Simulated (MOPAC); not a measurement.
# MNDO (COSMO chloroform) run of C2H7AlBF (SMILES CC(F)[BH][AlH2])

Aim: the energy difference between two shapes of C2H7AlBF at MNDO (COSMO chloroform), from 2 runs. 

The results are computed with MOPAC 23.2.5.

7 further runs of the same task are left out: 2 that didn't finish, 5 set aside as unsound or not needed.

### Step 1. Starting point

The species is C2H7AlBF (12 atoms), meant as a singlet with charge 0. SMILES: `CC(F)[BH][AlH2]`. The shape comes from a force field and isn't a relaxed structure. This is one conformer, not always the lowest.

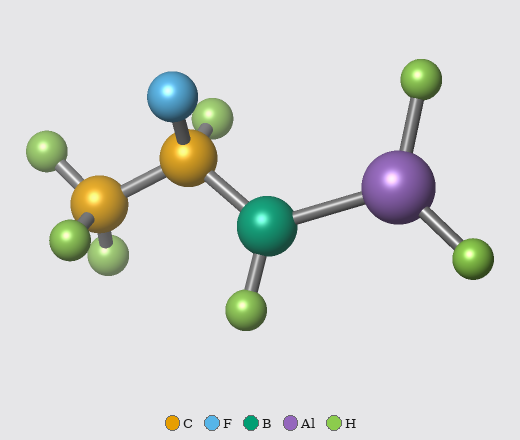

The structure, seen from a chosen angle (carbon amber, fluorine blue, boron teal, aluminium purple, hydrogen green).

### Step 2. Energy and one-electron properties at MNDO (COSMO chloroform)

Contents of c2h7albf.mop:

```
MNDO 1SCF PRTINT SUPER BONDS EPS=4.71 THREADS=1 AUX(PRECISION=6)
job C2H7AlBF
CC(F)[BH][AlH2]
C     -1.145300     0.883200     1.229900
C      0.081800     0.572900     0.464500
F      1.051600     0.273100     1.358600
B     -0.062000    -0.657800    -0.511900
Al     1.401700    -1.335100    -1.742900
H     -2.003100     1.213300     0.503900
H     -0.979600     1.801800     1.884300
H     -1.487600     0.090100     1.838900
H      0.408500     1.467200    -0.098300
H     -1.182400    -1.209900    -0.544300
H      2.810000    -0.599600    -1.655100
H      1.183400    -2.554500    -2.693500
```

Started as:

```bash
mopac c2h7albf.mop
```

c2h7albf.out:

```text
MOPAC v23.2.5
MNDO CALCULATION RESULTS
[...]
           Empirical Formula: C2 H7 F B Al  =    12 atoms
      MOLECULAR POINT GROUP   :   C1
[...]
     SCF FIELD WAS ACHIEVED
[...]
          FINAL HEAT OF FORMATION =          1.94320 KCAL/MOL =       8.13035 KJ/MOL
          VAN DER WAALS AREA      =        141.30 SQUARE ANGSTROMS
          DIELECTRIC ENERGY       =         -0.25148 EV
          COSMO AREA              =        141.30 SQUARE ANGSTROMS
          COSMO VOLUME            =        133.63 CUBIC ANGSTROMS
          IONIZATION POTENTIAL    =         10.254487 EV
          HOMO LUMO ENERGIES (EV) =        -10.254 -0.645
          NO. OF FILLED LEVELS    =         14
          MOLECULAR WEIGHT        =         87.8672         POINT GROUP:  C1
[...]
                             CARTESIAN COORDINATES
   1    C       -1.145300000     0.883200000     1.229900000
   2    C        0.081800000     0.572900000     0.464500000
   3    F        1.051600000     0.273100000     1.358600000
   4    B       -0.062000000    -0.657800000    -0.511900000
   5   Al        1.401700000    -1.335100000    -1.742900000
   6    H       -2.003100000     1.213300000     0.503900000
   7    H       -0.979600000     1.801800000     1.884300000
   8    H       -1.487600000     0.090100000     1.838900000
   9    H        0.408500000     1.467200000    -0.098300000
  10    H       -1.182400000    -1.209900000    -0.544300000
  11    H        2.810000000    -0.599600000    -1.655100000
  12    H        1.183400000    -2.554500000    -2.693500000
[...]
              NET ATOMIC CHARGES AND DIPOLE CONTRIBUTIONS
  ATOM NO.   TYPE          CHARGE      No. of ELECS.   s-Pop       p-Pop
    1          C           0.003055        3.9969     1.21990     2.77704
    2          C           0.101424        3.8986     1.19493     2.70365
    3          F          -0.260375        7.2604     1.88678     5.37360
    4          B          -0.024747        3.0247     1.39113     1.63362
    5         Al           0.829931        2.1701     1.01879     1.15128
    6          H           0.000950        0.9991     0.99905
    7          H          -0.003635        1.0036     1.00364
    8          H           0.016558        0.9834     0.98344
    9          H           0.036069        0.9639     0.96393
   10          H          -0.125485        1.1255     1.12549
   11          H          -0.293901        1.2939     1.29390
   12          H          -0.279843        1.2798     1.27984
 DIPOLE           X         Y         Z       TOTAL
 POINT-CHG.    -0.581    -0.049    -1.958     2.043
 HYBRID        -0.621     0.471     0.364     0.860
 SUM           -1.202     0.422    -1.594     2.041
[...]
 * JOB ENDED NORMALLY *
[...]
```

Wall time 0.04 s (1 thread of Arm Neoverse N1, shared host).

Atomic charges (e):

```tsv
atom	program's own
C1	+0.003
C2	+0.101
F3	-0.260
B4	-0.025
Al5	+0.830
H6	+0.001
H7	-0.004
H8	+0.017
H9	+0.036
H10	-0.125
H11	-0.294
H12	-0.280
```

### Step 3. The distorted shape at the same level

Contents of c2h7albf.mop:

```
MNDO SUPER PRTINT 1SCF BONDS EPS=4.71 THREADS=1 AUX(PRECISION=6)
C2H7AlBF
CC(F)[BH][AlH2]
C     -1.248094     0.813187     1.227154
C      0.071318     0.730308     0.545187
F      0.953564     0.338894     1.366095
B     -0.166912    -0.872811    -0.622958
Al     1.295252    -1.386757    -1.817966
H     -1.940772     1.431061     0.450649
H     -0.890676     1.968885     1.890174
H     -1.556695     0.085326     1.833179
H      0.366168     1.496612    -0.255509
H     -1.073508    -1.265081    -0.560251
H      3.017300    -0.696314    -1.489612
H      1.180841    -2.549454    -2.619813
```

Started as:

```bash
mopac c2h7albf.mop
```

c2h7albf.out:

```text
MOPAC v23.2.5
MNDO CALCULATION RESULTS
[...]
           Empirical Formula: C2 H7 F B Al  =    12 atoms
      MOLECULAR POINT GROUP   :   C1
[...]
     SCF FIELD WAS ACHIEVED
[...]
          FINAL HEAT OF FORMATION =        103.51199 KCAL/MOL =     433.09415 KJ/MOL
          VAN DER WAALS AREA      =        145.90 SQUARE ANGSTROMS
          DIELECTRIC ENERGY       =         -0.32228 EV
          COSMO AREA              =        145.90 SQUARE ANGSTROMS
          COSMO VOLUME            =        139.30 CUBIC ANGSTROMS
          IONIZATION POTENTIAL    =          8.946961 EV
          HOMO LUMO ENERGIES (EV) =         -8.947 -0.827
          NO. OF FILLED LEVELS    =         14
          MOLECULAR WEIGHT        =         87.8672         POINT GROUP:  C1
[...]
                             CARTESIAN COORDINATES
   1    C       -1.248094000     0.813187000     1.227154000
   2    C        0.071318000     0.730308000     0.545187000
   3    F        0.953564000     0.338894000     1.366095000
   4    B       -0.166912000    -0.872811000    -0.622958000
   5   Al        1.295252000    -1.386757000    -1.817966000
   6    H       -1.940772000     1.431061000     0.450649000
   7    H       -0.890676000     1.968885000     1.890174000
   8    H       -1.556695000     0.085326000     1.833179000
   9    H        0.366168000     1.496612000    -0.255509000
  10    H       -1.073508000    -1.265081000    -0.560251000
  11    H        3.017300000    -0.696314000    -1.489612000
  12    H        1.180841000    -2.549454000    -2.619813000
[...]
              NET ATOMIC CHARGES AND DIPOLE CONTRIBUTIONS
  ATOM NO.   TYPE          CHARGE      No. of ELECS.   s-Pop       p-Pop
    1          C           0.023763        3.9762     1.24285     2.73339
    2          C           0.034170        3.9658     1.22520     2.74063
    3          F          -0.215131        7.2151     1.85497     5.36017
    4          B          -0.005555        3.0056     1.43229     1.57326
    5         Al           0.848006        2.1520     1.01922     1.13277
    6          H           0.013996        0.9860     0.98600
    7          H          -0.077053        1.0771     1.07705
    8          H           0.059234        0.9408     0.94077
    9          H           0.055699        0.9443     0.94430
   10          H          -0.114490        1.1145     1.11449
   11          H          -0.333831        1.3338     1.33383
   12          H          -0.288809        1.2888     1.28881
 DIPOLE           X         Y         Z       TOTAL
 POINT-CHG.    -1.867    -0.622    -2.455     3.147
 HYBRID        -0.599     0.416    -0.089     0.735
 SUM           -2.467    -0.206    -2.544     3.550
[...]
 * JOB ENDED NORMALLY *
[...]
```

It took 0.04 s on 1 thread of Arm Neoverse N1, shared host.

Atomic charges (e):

```tsv
atom	program's own
C1	+0.024
C2	+0.034
F3	-0.215
B4	-0.006
Al5	+0.848
H6	+0.014
H7	-0.077
H8	+0.059
H9	+0.056
H10	-0.114
H11	-0.334
H12	-0.289
```

### Step 4. What came out

At MNDO (COSMO chloroform):

| quantity | value |
| --- | --- |
| first shape: dipole moment | 2.04 D |
| first shape: HOMO energy | -10.25 eV |
| first shape: LUMO energy | -0.65 eV |
| first shape: HOMO–LUMO gap | 9.61 eV |
| first shape: heat of formation | 1.9 kcal/mol |
| distorted shape: dipole moment | 3.55 D |
| distorted shape: HOMO energy | -8.95 eV |
| distorted shape: LUMO energy | -0.83 eV |
| distorted shape: HOMO–LUMO gap | 8.12 eV |
| distorted shape: heat of formation | 103.5 kcal/mol |
| energy change with the atoms displaced | 4.404 eV |

What this shows: With the atoms displaced the energy rises by 4.40 eV (425 kJ/mol). The first shape isn't relaxed at this level, so the change isn't measured from a minimum.
